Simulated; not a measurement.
# F-CC-F chair bilayer (AA) in a perpendicular field

Wanted: the out-of-plane response of the F-CC-F chair bilayer (AA). A positive field points along +c.

Program: an electronic-structure code. Level of theory: plane-wave DFT, PBE-D3(BJ), built-in PAW. Results are calculated unless marked as measured.

## Step 1: The structure

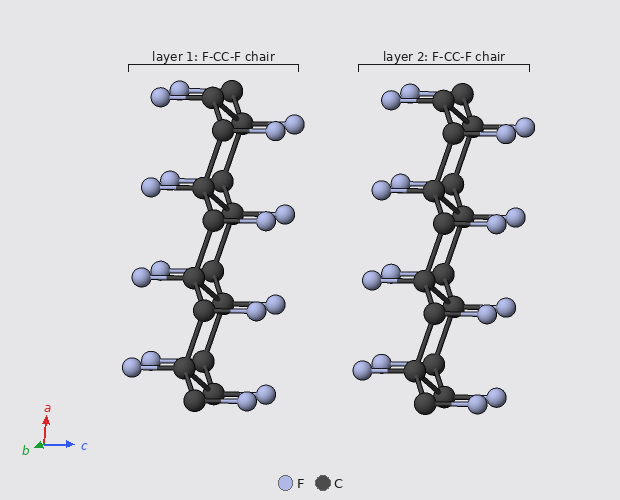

Start, viewed from the side, with the c axis across the page; fluorine light blue, carbon dark grey. 4×2×1 cells are drawn.

The cell holds 8 atoms: 4 F and 4 C. Its edges and angles: a = 2.508 Å, b = 2.508 Å, c = 49.033 Å, α = 90.0°, β = 90.0°, γ = 120.0°. Regions: layer 1: F-CC-F chair, 4 atoms (2 F and 2 C); layer 2: F-CC-F chair, 4 atoms (2 F and 2 C). Vacuum lies along c.

## Step 2: Relaxing the slab

The starting cell is a guess, so the in-plane lattice and the atoms are relaxed first, with the slab cut off from its images along the normal.

Input file input.yaml:

```yaml
crystal:
  lattice:
    - [2.508, 0.0, 0.0]
    - [-1.254, 2.1719917127, 0.0]
    - [0.0, 0.0, 49.0333333347]
  atoms:
    - { symbol: F, position: [0.6666666667, 0.3333333333, 0.407885792] }
    - { symbol: C, position: [0.6666666667, 0.3333333333, 0.4350101972] }
    - { symbol: C, position: [0.3333333333, 0.6666666667, 0.4453433039] }
    - { symbol: F, position: [0.3333333333, 0.6666666667, 0.4724677091] }
    - { symbol: F, position: [0.6666666667, 0.3333333333, 0.5275322909] }
    - { symbol: C, position: [0.6666666667, 0.3333333333, 0.5546566961] }
    - { symbol: C, position: [0.3333333333, 0.6666666667, 0.5649898028] }
    - { symbol: F, position: [0.3333333333, 0.6666666667, 0.592114208] }
  periodic: [true, true, false]
kpoints:
  mp_grid: { grid: [18, 18, 1] }
hamiltonian:
  xc: pbe
  dispersion: d3bj
scf:
  occupations: { method: fermi_dirac, width: 0.05 }
  convergence: { dr2_threshold: 1.0e-09 }
relax:
  f_tol: 0.004
  max_steps: 90
  cell: {}
output:
  write_potential: true
  write_density: true
  volumetric_format: npy
```

On the command line:

```console
$ dft run input.yaml --threads 2 --pin off --max-ram 3072MiB --backend cpu --events-out ev --progress --plain --runs-dir out
```

Numbers of over 12 decimals in the logs are rounded to 6 here.

Output:

```text
Warning: relax.cell: scf.convergence.dr2_threshold = 1e-9 eV is looser than the 2.20831122508e-10 eV advised for a relaxation that steers and ends on the stress (1e-10 eV for each atom of the cell: 8, times the square of relax.cell.stress_2d_tol = 0.05 N/m over 19.0 Å (the atoms' height at the walk's start and 5 Å past either face), 2.627e-2 GPa, over a crystal's default 0.05). What an SCF threshold leaves in a stress goes as its square root, and in the free energy as the threshold itself, and one threshold admits the most on a small cell: [figures from the program's tests cut] Set scf.convergence.dr2_threshold to 2.20831122508e-10 eV or tighter. [rest of the remark cut]
Engine: dft, x86_64-unknown-linux-gnu
Pseudopotentials: kind: paw
Pseudopotential: F, paw, valence charge 7, recommended cutoff 420 eV (normal), F.paw
Pseudopotential: C, paw, valence charge 4, recommended cutoff 420 eV (normal), C.paw
Functional definition: PBE
  parameter kappa = 0.804
  parameter beta = 0.066725
  exchange = pbe_x(kappa = kappa, mu = beta*pi^2/3)
  correlation = pbe_c(beta = beta)
Crystal: 8 atoms, lattice volume = 267.102 Å³
Basis set: ecut = 420 eV, 5233 PW (Γ), exchange–correlation on 36×36×720 points (8 copies of the dense FFT grid, shifted against one another)
Bands: 30, of which v1, the nominal top of the filled ones, is band 22 counted from 1 (21 counted from 0)
Symmetry: 12 space group operations
Space group: P-3m1 (ITA 164), of the structure as read, at distance tolerance 6.4e-5 Å
k-points: 37 of 324
Non-local potential: F, projectors of the file, l = 0: 2, l = 1: 2, l = 2: 1
Non-local potential: C, projectors of the file, l = 0: 2, l = 1: 2, l = 2: 1
PAW form: soft (Blöchl's): semilocal exchange-correlation on the pseudo side does not see the compensation charge
PAW one-centre angular grid: F, 110 points (default); XC on 64 Gauss nodes
PAW one-centre angular grid: C, 110 points (default); XC on 64 Gauss nodes
Initial density: superposition of atomic densities (neutral atoms: chi_scale 0, normalization atom), corrected by the library's trained network
Initial wavefunctions: pseudopotential atomic-orbital guess
Functional: x = pbe(κ = 0.804, μ = 0.219515), c = pbe(β = 0.066725)
SCF iter   1: F=—  HF=-4232.880033 eV  |F-HF|=—  |Δ(HF+E_count)|=         —  Δρ=4.64e-3  dr2=2.27e-2  ethr=1.77e-3  ⟨swp⟩=12.8  Hψ=8721  notcnv=0  defer=37
preconditioner: auto → Resta (q_TF=auto, 2.020 Å⁻¹)  ε∞=1.6  [insulator: Δε(μ)=3.167 eV  Ē_g=19.320 eV  σ=0.050 eV  W_gap=1.00  n_scr=30 (ndim 8)  ℏωp=15.1 eV  f_vac=0.760  D(μ)=0.00/eV (n_scr^D=0)  ε∞_Penn≈1.6  vacuum switching on, ρ_ref=2.7e-2 e/Å³]
SCF iter   2: F=—  HF=-4232.878167 eV  |F-HF|=—  |Δ(HF+E_count)|=   1.87e-3  Δρ=2.20e-3  dr2=5.09e-3  ethr=5.15e-5  ⟨swp⟩=4.3  Hψ=3098  notcnv=0  defer=111
SCF iter   3: F=—  HF=-4232.878692 eV  |F-HF|=—  |Δ(HF+E_count)|=   5.25e-4  Δρ=8.22e-4  dr2=1.10e-3  ethr=1.16e-5  ⟨swp⟩=2.9  Hψ=2201  notcnv=0  defer=110
SCF iter   4: F=—  HF=-4232.879099 eV  |F-HF|=—  |Δ(HF+E_count)|=   4.07e-4  Δρ=9.05e-5  dr2=1.20e-5  ethr=2.50e-6  ⟨swp⟩=4.2  Hψ=2569  notcnv=0  defer=110
SCF iter   5: F=—  HF=-4232.879135 eV  |F-HF|=—  |Δ(HF+E_count)|=   3.63e-5  Δρ=5.71e-5  dr2=9.34e-6  ethr=2.73e-8  ⟨swp⟩=3.6  Hψ=2819  notcnv=0  defer=116
SCF iter   6: F=—  HF=-4232.879133 eV  |F-HF|=—  |Δ(HF+E_count)|=   2.49e-6  Δρ=1.66e-5  dr2=5.57e-7  ethr=2.12e-8  ⟨swp⟩=2.3  Hψ=1624  notcnv=0  defer=116
SCF iter   7: F=—  HF=-4232.879075 eV  |F-HF|=—  |Δ(HF+E_count)|=   5.82e-5  Δρ=5.52e-6  dr2=3.77e-8  ethr=1.26e-9  ⟨swp⟩=3.5  Hψ=2269  notcnv=0  defer=116
SCF iter   8: F=—  HF=-4232.879075 eV  |F-HF|=—  |Δ(HF+E_count)|=   1.01e-7  Δρ=1.35e-6  dr2=4.10e-9  ethr=8.57e-11  ⟨swp⟩=3.1  Hψ=2261  notcnv=0  defer=116
SCF iter   9: F=-4232.879075 eV  HF=-4232.879075 eV  |F-HF|=1.86e-10  |Δ(HF+E_count)|=  6.46e-10  Δρ=4.76e-7  dr2=2.62e-10  ethr=2.27e-12  ⟨swp⟩=11.3  Hψ=8478  notcnv=0
SCF 1 converged in 9 iterations: F = -4232.879075 eV  dr2 = 2.62e-10
  greatest PAW one-centre occupation: 0.935 electrons in one spin orbital (limit 2), on the F atom at site 4 (counted from 0), in its partial waves of l = 0
relax step   1: F+E_penalty+E_count = -4232.87907474 eV  Δ(F+E_penalty+E_count) = +0.000e0 eV  max|allowed force component| = 1.755e0 eV/Å  Δτ_max = 0.0000 Å  P = +22.242 N/m  Ω = 267.102 Å³  fix = [c, alpha, beta]  reactions: c +0.000 N/m  (9 SCF iters, accepted)
Crystal: 8 atoms, lattice volume = 279.014 Å³
Basis set: ecut = 420 eV, 5593 PW (Γ), exchange–correlation on 36×36×720 points (8 copies of the dense FFT grid, shifted against one another)
Initial density: handed on by an earlier stage of this run
Initial wavefunctions: those handed on with the density
iter 1 solved again at ethr=1.89e-4 eV; its pass at ethr=3.10e-3 eV (dr2=8.33e-2 eV) is discarded
SCF iter   1: F=—  HF=-4233.192669 eV  |F-HF|=—  |Δ(HF+E_count)|=         —  Δρ=6.70e-3  dr2=8.41e-2  ethr=1.89e-4  ⟨swp⟩=3.9  Hψ=7811  notcnv=0  defer=10
preconditioner: auto → Resta (q_TF=auto, 2.005 Å⁻¹)  ε∞=1.6  [insulator: Δε(μ)=3.067 eV  Ē_g=18.832 eV  σ=0.050 eV  W_gap=1.00  n_scr=30 (ndim 8)  ℏωp=14.7 eV  f_vac=0.762  D(μ)=0.00/eV (n_scr^D=0)  ε∞_Penn≈1.6  vacuum switching on, ρ_ref=2.6e-2 e/Å³]
SCF iter   2: F=—  HF=-4233.169483 eV  |F-HF|=—  |Δ(HF+E_count)|=   2.32e-2  Δρ=2.90e-3  dr2=9.24e-3  ethr=1.89e-4  ⟨swp⟩=4.6  Hψ=2324  notcnv=0  defer=14
SCF iter   3: F=—  HF=-4233.169153 eV  |F-HF|=—  |Δ(HF+E_count)|=   3.29e-4  Δρ=1.16e-3  dr2=1.70e-3  ethr=2.10e-5  ⟨swp⟩=2.9  Hψ=2624  notcnv=0  defer=19
SCF iter   4: F=—  HF=-4233.168958 eV  |F-HF|=—  |Δ(HF+E_count)|=   1.96e-4  Δρ=3.51e-4  dr2=1.50e-4  ethr=3.87e-6  ⟨swp⟩=3.1  Hψ=2182  notcnv=0  defer=21
SCF iter   5: F=—  HF=-4233.169011 eV  |F-HF|=—  |Δ(HF+E_count)|=   5.36e-5  Δρ=8.84e-5  dr2=1.96e-5  ethr=3.41e-7  ⟨swp⟩=3.2  Hψ=2363  notcnv=0  defer=21
SCF iter   6: F=—  HF=-4233.169034 eV  |F-HF|=—  |Δ(HF+E_count)|=   2.25e-5  Δρ=3.58e-5  dr2=3.08e-6  ethr=4.46e-8  ⟨swp⟩=3.1  Hψ=2180  notcnv=0  defer=21
SCF iter   7: F=—  HF=-4233.168976 eV  |F-HF|=—  |Δ(HF+E_count)|=   5.80e-5  Δρ=1.04e-5  dr2=1.68e-7  ethr=7.00e-9  ⟨swp⟩=3.0  Hψ=2052  notcnv=0  defer=21
SCF iter   8: F=—  HF=-4233.168976 eV  |F-HF|=—  |Δ(HF+E_count)|=   1.63e-7  Δρ=3.52e-6  dr2=1.23e-8  ethr=3.83e-10  ⟨swp⟩=2.9  Hψ=2261  notcnv=0  defer=22
SCF iter   9: F=-4233.168976 eV  HF=-4233.168976 eV  |F-HF|=1.54e-10  |Δ(HF+E_count)|=   1.75e-8  Δρ=5.18e-7  dr2=3.46e-10  ethr=2.27e-12  ⟨swp⟩=9.5  Hψ=9545  notcnv=0
SCF 2 converged in 9 iterations: F = -4233.168976 eV  dr2 = 3.46e-10
[...]
relax step   6: F+E_penalty+E_count = -4233.21339992 eV  Δ(F+E_penalty+E_count) = -1.124e-4 eV  max|allowed force component| = 3.262e-3 eV/Å  Δτ_max = 0.0003 Å  P = +0.011 N/m  Ω = 284.555 Å³  energy of the carried Pulay correction = -3.331e-2 eV  fix = [c, alpha, beta]  reactions: c +0.000 N/m  (6 SCF iters, accepted)
relax step   7: F+E_penalty+E_count = -4233.26614437 eV  Δ(F+E_penalty+E_count) = -5.274e-2 eV  max|allowed force component| = 9.238e-3 eV/Å  Δτ_max = 0.0000 Å  P = +1.913 N/m  Ω = 284.555 Å³  fix = [c, alpha, beta]  reactions: c +0.000 N/m  stress off target by 1.91e0 N/m on what of the cell is left free  SCF on the basis re-selected at this cell (its energy is not comparable with the rows above)  (7 SCF iters)
relax step   8: F+E_penalty+E_count = -4233.26521227 eV  Δ(F+E_penalty+E_count) = +9.321e-4 eV  max|allowed force component| = 4.273e-4 eV/Å  Δτ_max = 0.0013 Å  P = +0.226 N/m  Ω = 286.290 Å³  energy of the carried Pulay correction = -3.285e-3 eV  fix = [c, alpha, beta]  reactions: c +0.000 N/m  (8 SCF iters, accepted)
relax step   9: F+E_penalty+E_count = -4233.26479108 eV  Δ(F+E_penalty+E_count) = +4.212e-4 eV  max|allowed force component| = 1.074e-4 eV/Å  Δτ_max = 0.0005 Å  P = +0.003 N/m  Ω = 286.524 Å³  energy of the carried Pulay correction = -3.741e-3 eV  fix = [c, alpha, beta]  reactions: c +0.000 N/m  (7 SCF iters, accepted)
relax step  10: F+E_penalty+E_count = -4233.26867750 eV  Δ(F+E_penalty+E_count) = -3.886e-3 eV  max|allowed force component| = 5.584e-4 eV/Å  Δτ_max = 0.0000 Å  P = +0.056 N/m  Ω = 286.524 Å³  fix = [c, alpha, beta]  reactions: c +0.000 N/m  stress off target by 5.61e-2 N/m on what of the cell is left free  SCF on the basis re-selected at this cell (its energy is not comparable with the rows above)  (5 SCF iters)
relax step  11: F+E_penalty+E_count = -4233.26857220 eV  Δ(F+E_penalty+E_count) = +1.053e-4 eV  max|allowed force component| = 3.639e-5 eV/Å  Δτ_max = 0.0002 Å  P = +0.000 N/m  Ω = 286.583 Å³  energy of the carried Pulay correction = -1.074e-4 eV  fix = [c, alpha, beta]  reactions: c +0.000 N/m  (6 SCF iters, accepted)
iter 1 solved again at ethr=1.72e-7 eV; its pass at ethr=3.10e-3 eV (dr2=7.57e-5 eV) is discarded
SCF iter   1: F=—  HF=-4233.268637 eV  |F-HF|=—  |Δ(HF+E_count)|=         —  Δρ=1.95e-6  dr2=1.95e-9  ethr=1.72e-7  ⟨swp⟩=5.8  Hψ=13228  notcnv=0
eigensolver tolerance schedule: the retry pair's looser diagonalisation over-reported the residual by 38858.90 of it (diagonalisation noise at an unbounded share of the residual, at the tolerance the schedule requests for it); recorded, not acted on — ethr = c·dr2/N_el stays at c = 1.0e-1
preconditioner: auto → Resta (q_TF=auto, 1.996 Å⁻¹)  ε∞=1.6  [insulator: Δε(μ)=3.090 eV  Ē_g=18.420 eV  σ=0.050 eV  W_gap=1.00  n_scr=30 (ndim 8)  ℏωp=14.5 eV  f_vac=0.760  D(μ)=0.00/eV (n_scr^D=0)  ε∞_Penn≈1.6  vacuum switching on, ρ_ref=2.5e-2 e/Å³]
SCF iter   2: F=—  HF=-4233.268679 eV  |F-HF|=—  |Δ(HF+E_count)|=   4.23e-5  Δρ=7.39e-7  dr2=3.67e-10  ethr=2.27e-12  ⟨swp⟩=18.5  Hψ=13568  notcnv=0
SCF iter   3: F=-4233.268679 eV  HF=-4233.268679 eV  |F-HF|=2.39e-10  |Δ(HF+E_count)|=  4.74e-10  Δρ=3.75e-7  dr2=8.08e-11  ethr=1.00e-12  ⟨swp⟩=7.7  Hψ=7434  notcnv=0
SCF 12 converged in 3 iterations: F = -4233.268679 eV  dr2 = 8.08e-11
relax step  12: F+E_penalty+E_count = -4233.26867936 eV  Δ(F+E_penalty+E_count) = -1.072e-4 eV  max|allowed force component| = 6.700e-5 eV/Å  Δτ_max = 0.0000 Å  P = +0.001 N/m  Ω = 286.583 Å³  fix = [c, alpha, beta]  reactions: c +0.000 N/m  stress off target by 1.30e-3 N/m on what of the cell is left free  SCF on the basis re-selected at this cell (its energy is not comparable with the rows above)  (3 SCF iters)
basis re-selected at this cell: Δ(F+E_penalty+E_count) = -1.072e-4 eV, ΔP = +0.001 N/m vs the last step (what re-selecting the basis moved, of the pressure what is left beyond the Pulay correction that the steps carried, after the strain that the cell walked since its last selection, with what the two solves' SCF thresholds leave and, on support functions, any second-order correction that the steps lacked; it is no m [...]
WARN: The output density's exchange-correlation potential varies sharply where the density is thin. Do not read a vacuum level from v_tot or v_xc, or from such a field of the output density. On a cell that repeats whose density bears no net charge and no dipole along the vacuum's axis use v_es (v_loc + v_h of the components); under efield.dipole_correction with no amplitude use v_es + v_field, which holds any externa [...]
SCF converged after 3 iterations
Free energy (F): -4233.268679 eV
Harris-Foulkes:  -4233.268679 eV  (|F-HF|=2.39e-10)
Internal energy: -4233.268679 eV  (E = F + TS)
E sigma→0 (E₀):  -4233.268679 eV
Fermi energy:    -6.105242 eV
--- Per-component energies (eV) ---
  E_band       = -764.588981
  E_kinetic    = 1183.141641
  E_local      = -257546.549772  (includes V_loc(G=0)·N_el)
  E_nonlocal   = 399.047183
  E_hartree    = 128066.104101
  E_xc         = -508.206666
  E_vxc        = -643.418349  (∫ρ·V_xc dr)
  E_paw        = -1197.472534  (= ΣΔE_a)
  E_vpaw       = -289.025285  (= ΣTr[D̂ρ^β])
  E_aug_tail   = 0.008284  (compensation charges beyond the density's cutoff)
  E_ewald      = 125371.304238
  E_disp       = -0.645155  (pairwise vdW)
  E_smearing   = -0.000000  (= −TS)
  E_closure    = 0.000000  (closes the sum)
  Σ components = -4233.268679   (vs F -4233.268679, Δ=0.00e0)
--- Forces (eV/Å), atoms counted from 1 ---
  atom   1  F      0.00000000    -0.00000000     0.00004238
  atom   2  C      0.00000000     0.00000000    -0.00006700
  atom   3  C      0.00000000    -0.00000000     0.00005896
  atom   4  F      0.00000000     0.00000000    -0.00005987
  atom   5  F      0.00000000    -0.00000000     0.00005987
  atom   6  C      0.00000000     0.00000000    -0.00005896
  atom   7  C      0.00000000    -0.00000000     0.00006700
  atom   8  F      0.00000000     0.00000000    -0.00004238
  max |Σ_I F_I| component: 8.10e-17 eV/Å
--- 2D stress c σ (N/m, compression-positive) ---
        0.001299       0.000000       0.000000
        0.000000       0.001299       0.000000
        0.000000       0.000000       0.000000
  P = ½ c Tr σ = 0.0013 N/m
--- Band table (eV; the first three rows and the last of 37) ---
  k-point 0: bands = [... 18 lower, -7.6989, -7.6989, -7.6929, -7.6929, -4.6029, -4.3317, -0.2935, -0.2935, ... 4 higher]
  k-point 1: bands = [... 18 lower, -7.9193, -7.9124, -7.7769, -7.7698, -4.4246, -4.1515, -0.2774, -0.2699, ... 4 higher]
  k-point 2: bands = [... 18 lower, -8.4587, -8.4520, -7.9771, -7.9678, -4.0075, -3.7408, -0.2264 (-0.2264°), -0.1927 (-0.1927°), ... 4 higher]
  k-point 36: bands = [... 18 lower, -11.3289, -11.3289, -10.7333, -10.6639, 1.2291, 1.2291, 1.2861, 1.2861, ... 4 higher]
  ° read free of the cell's end (the report's vacuum.weakly_bound_levels)
--- Relaxed structure (9 steps of the walk, 9 accepted, 3 SCFs on fresh bases) ---
  F+E_penalty+E_count = -4233.26867936 eV   max|allowed force component| = 6.700e-5 eV/Å   (the final SCF, on the basis selected at the relaxed cell)
  cell:  # Å, volume = 286.5831 Å³
    - [2.597851, 0, 0]
    - [-1.298926, 2.249805, 0]
    - [0, 0, 49.0333333347]
  atoms:
    - { symbol: F, position: [0.666667, 0.333333, 0.406455] }
    - { symbol: C, position: [0.666667, 0.333333, 0.434425] }
    - { symbol: C, position: [0.333333, 0.666667, 0.444462] }
    - { symbol: F, position: [0.333333, 0.666667, 0.472426] }
    - { symbol: F, position: [0.666667, 0.333333, 0.527574] }
    - { symbol: C, position: [0.666667, 0.333333, 0.555538] }
    - { symbol: C, position: [0.333333, 0.666667, 0.565575] }
    - { symbol: F, position: [0.333333, 0.666667, 0.593545] }
```

The job ended after 5.3 min (2 threads of Intel Xeon at 2.50GHz (Skylake/Cascade Lake), shared host; peak memory 0.67 GiB).

Relaxation path:

| step | energy less that of the first step (eV) | largest force component (eV/Å) | volume (Å³) |
| --- | --- | --- | --- |
| 1 | 0.0000 | 1.7545 | 267.10 |
| 2 | -0.2899 | 0.8312 | 279.01 |
| 3 | -0.3344 | 0.1545 | 283.75 |
| 4 | -0.3335 | 0.0256 | 284.92 |
| 5 | -0.3342 | 0.0101 | 284.61 |
| 6 | -0.3343 | 0.0033 | 284.55 |
| 7* | -0.3871 | 0.0092 | 284.55 |
| 8 | -0.3861 | 0.0004 | 286.29 |
| 9 | -0.3857 | 0.0001 | 286.52 |
| 10* | -0.3896 | 0.0006 | 286.52 |
| 11 | -0.3895 | 0.0000 | 286.58 |
| 12* | -0.3896 | 0.0001 | 286.58 |

Relaxation steps marked * repeat the geometry before them on a plane-wave basis chosen anew for their cell, so energy and pressure can jump there.

The run keeps the 12 symmetry operations that it works with, so distortions that break them were not tested.

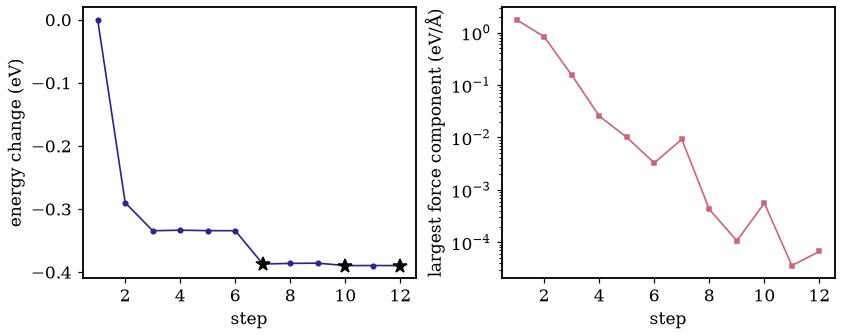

Energy and largest force along the relaxation. Stars mark steps on a basis chosen anew.

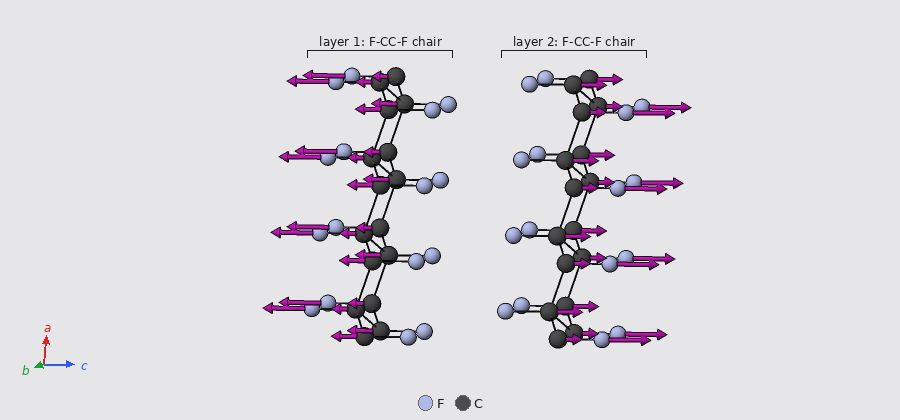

Displacements in the relaxation, exaggerated, measured against the changing cell; the longest in the cell stands for 0.07 Å. 4×2×1 cells are drawn.

| cell as run | before | after | change |
| --- | --- | --- | --- |
| a (Å) | 2.508 | 2.598 | +3.6 % |
| b (Å) | 2.508 | 2.598 | +3.6 % |

The atoms that moved most (Å, along periodic axes as changes of fractional coordinates times the final cell, across vacuum about the mean position):

| atom | dx | dy | dz | length |
| --- | --- | --- | --- | --- |
| F8 | 0.000 | 0.000 | 0.070 | 0.070 |
| F1 | 0.000 | 0.000 | -0.070 | 0.070 |
| C3 | 0.000 | 0.000 | -0.043 | 0.043 |
| C6 | 0.000 | 0.000 | 0.043 | 0.043 |
| C2 | 0.000 | 0.000 | -0.029 | 0.029 |
| C7 | 0.000 | 0.000 | 0.029 | 0.029 |

Numbers from this step:

```yaml
gap_on_the_k_mesh: 3.090 eV
```

The lattice constant a goes from 2.508 to 2.598 Å.

(Part 1 of 3 ends here.)

[Logs are printed without paths, hosts, clocks, repeated set-up lines and the standing remarks that a program may print on its own settings, such as how far it seeks lower states.]

[Hosts, paths, dates, database ids (printed as entryN), source tags and the programs' standing remarks are cut or masked in the printed files.]

[Maps of the electrostatic potential energy from the program leave out the sawtooth potential of an applied field or a dipole correction, so their vacuum need not be flat; planar profiles and work functions include it.]
